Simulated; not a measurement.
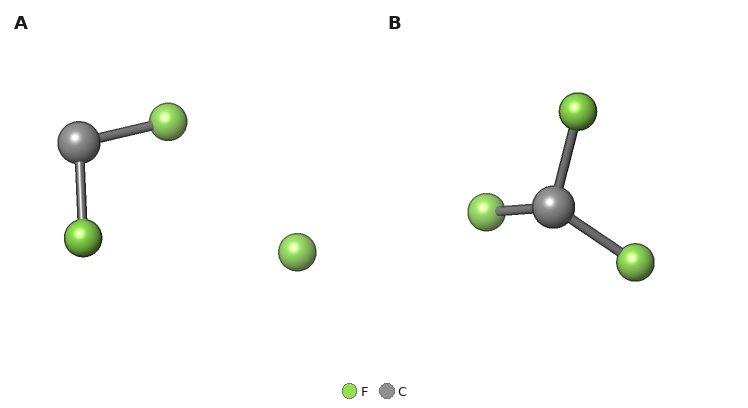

2 stationary structures of one formula. The species is neutral and a spin doublet. Geometries: PBE0-D4/def2-TZVP. Electronic energies: UHF-CCSD(T) (frozen core)/def2-TZVPP, without zero-point energy. No frequency run is at hand to confirm each as a minimum.

Rank them by energy, lowest first.

Answer. B is lowest (C3v); A lies 3.662 eV above it (Cs).

Give E(B) − E(A) in eV at these levels too: ωB97M-V/def2-TZVPP; r2SCAN-D4/def2-TZVPP; PBE0-D4/def2-TZVP; B3LYP-D4/def2-TZVPP; PBE-D4/def2-TZVPP; PBE0-D4/def2-TZVPP; UHF-CCSD(T) (frozen core)/def2-TZVPP.

```json
{"level": "ωB97M-V/def2-TZVPP", "E(B) − E(A) (eV)": "−3.662"}
{"level": "r2SCAN-D4/def2-TZVPP", "E(B) − E(A) (eV)": "−3.915"}
{"level": "PBE0-D4/def2-TZVP", "E(B) − E(A) (eV)": "−3.961"}
{"level": "B3LYP-D4/def2-TZVPP", "E(B) − E(A) (eV)": "−3.706"}
{"level": "PBE-D4/def2-TZVPP", "E(B) − E(A) (eV)": "−3.734"}
{"level": "PBE0-D4/def2-TZVPP", "E(B) − E(A) (eV)": "−3.961"}
{"level": "UHF-CCSD(T) (frozen core)/def2-TZVPP", "E(B) − E(A) (eV)": "−3.662"}
```

The determinant isn't a pure spin state (⟨S²⟩ up to 0.90).

Time and hardware: 14 timed runs behind this (inputs of 4 atoms) took 1.4 to 86 s of wall time each (median 6 s), on 2 threads of Arm Neoverse V1. The hosts were shared with other jobs. The program was a development build.
